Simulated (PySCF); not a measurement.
```xyz
5
charge 0, multiplicity 1
Al   -1.1963   -0.0728   -1.1601
C    -1.0770   -1.4126    0.0091
H    -1.3156    1.2609   -1.9851
H    -0.1213   -1.8329    0.3085
H    -1.9370   -2.0112    0.2946
```

Describe the molecule in this file.

The molecule is CH₃Al. Coordination, clear cases only: 1 C trigonal planar.

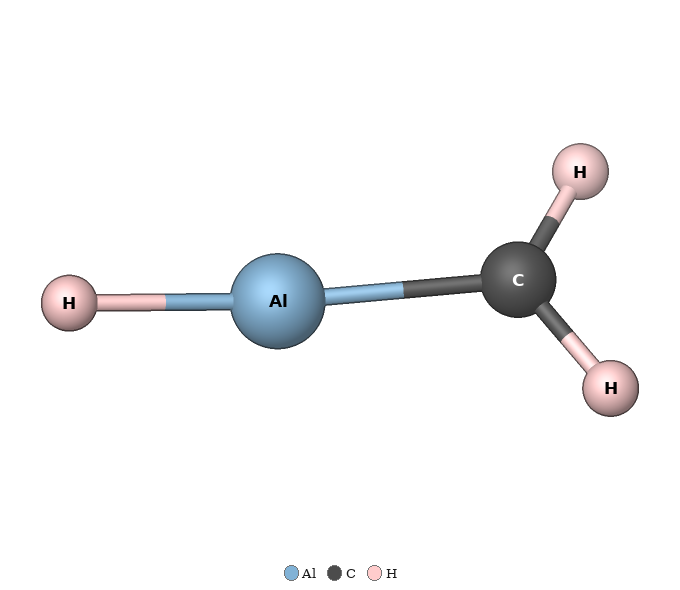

(Drawn from a calculation with PySCF.)

Cost: a run of the BLYP-D4/def2-TZVPP calculation behind this (5 atoms in its input) needed 2.5 s on 4 threads of Intel Xeon 6975P-C. The host was shared with other jobs.
